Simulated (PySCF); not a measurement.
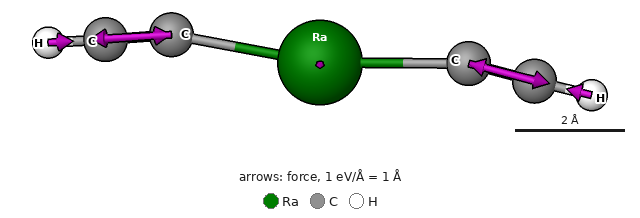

Starting geometry of C₄H₂Ra with the computed forces as purple arrows. Style: ball-and-stick. Shown at a tilt.

The start is a saddle point found before, displaced along its imaginary mode.

Computed with PySCF, RKS TPSS, Ra CRENBL with ECP78, C def2-SVP, H def2-SVP; non-relativistic Hamiltonian with scalar-relativistic core potentials; density fitting.

Input
```
mol = gto.M(atom='''
Ra    -0.02638     0.00553     0.00000
C      0.24467    -0.05133     2.80502
C      0.01694    -0.00355     4.04990
H     -0.15634     0.03280     5.12960
C      0.24467    -0.05133    -2.80502
C      0.01694    -0.00355    -4.04990
H     -0.15634     0.03280    -5.12960''',
    basis={'Ra': 'CRENBL', 'C': 'def2-SVP', 'H': 'def2-SVP'},
    ecp={'Ra': 'CRENBL'},
    charge=0, spin=0)
mf = dft.RKS(mol, xc='TPSS')
mf.grids.atom_grid = (50, 194)  # f atoms: at least (60, 302), unpruned
mf = mf.density_fit()  # Ra AutoAux, C def2-universal-JKFIT, H def2-universal-JKFIT
mf.conv_tol = 1e-08; mf.max_cycle = 55
mf.kernel(dm0)
# quasi-Newton relaxation in Cartesian coordinates to a largest gradient under 0.00045 Eh/bohr, steps kept in the point group
```

Run as
```bash
OMP_NUM_THREADS=2 python run.py
```

Is this structure relaxed? If not, where do the atoms go?

It isn't relaxed: the largest force vector, on C atoms, is 1.57 eV/Å. The final displacements have little in common with the starting forces (cosine between the two patterns 0.04). Over 31 geometry steps the energy falls by 8.17 kcal/mol. The largest force component goes from 1.6 to 0.012 eV/Å. The atom that moves furthest after the best rigid fit is Ra1 (1.74 Å). Largest moves by element: Ra 1.74 Å, H 0.97 Å, C 0.70 Å. Among the contacts that change: Ra1–C2 2.819 → 2.712 Å, C2–C3 1.266 → 1.243 Å, C3–H4 1.094 → 1.080 Å. Among the angles between lasting bonds that change: C2–Ra1–C5 168.7° → 116.3°, Ra1–C5–C6 163.8° → 174.8°. Cost: 2.3 min on 2 threads of Arm Neoverse V1, on a shared host, peak memory 1 GiB.
